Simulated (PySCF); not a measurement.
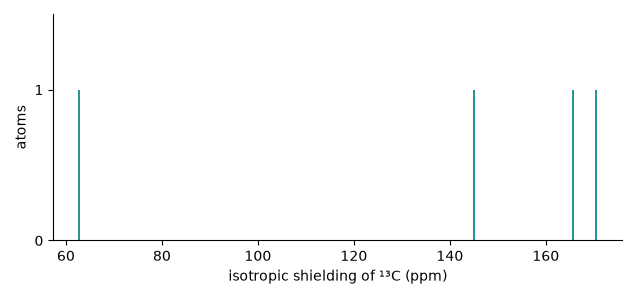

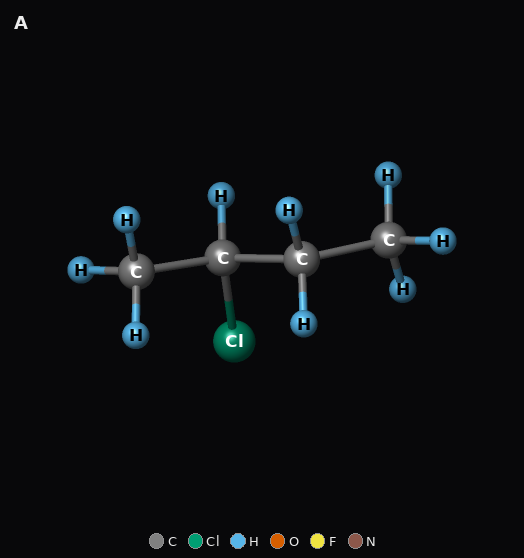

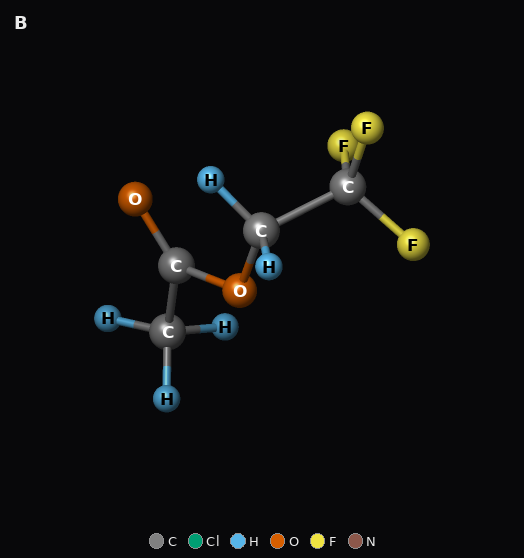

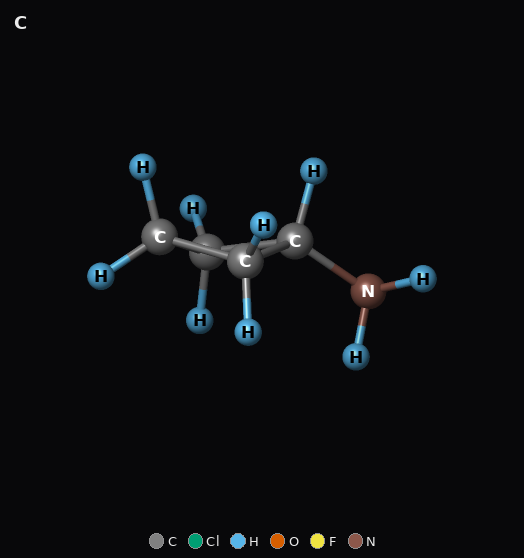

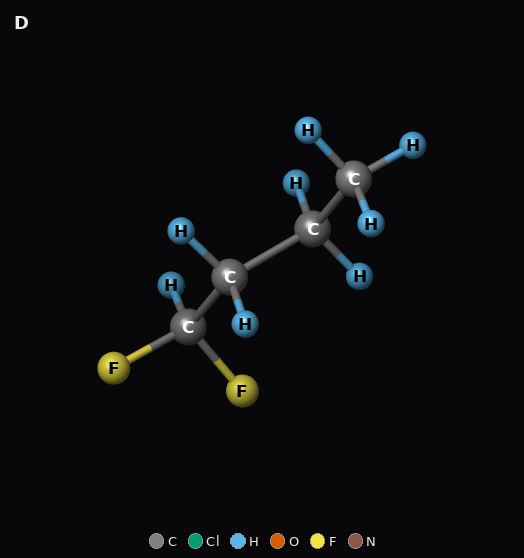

The sticks are computed shieldings of one of the molecules, for one fixed geometry (GFN2-xTB) with near-equal lines merged to their mean. Low shielding means a high chemical shift. Method: GIAO PBE0/pcSseg-1 NMR shielding, non-relativistic, gas phase (PySCF 2.14.0).

**Match the spectrum to a structure.**

D, `CCCC(F)F`. Its 4 C atoms give lines at 62.7, 144.9, 165.6, 170.6 ppm.

Timing: 4 timed runs behind this (PBE0/pcSseg-1 NMR shielding; inputs of 14 atoms) took 7.6 to 21 s of wall time each, on one thread (processor not recorded).
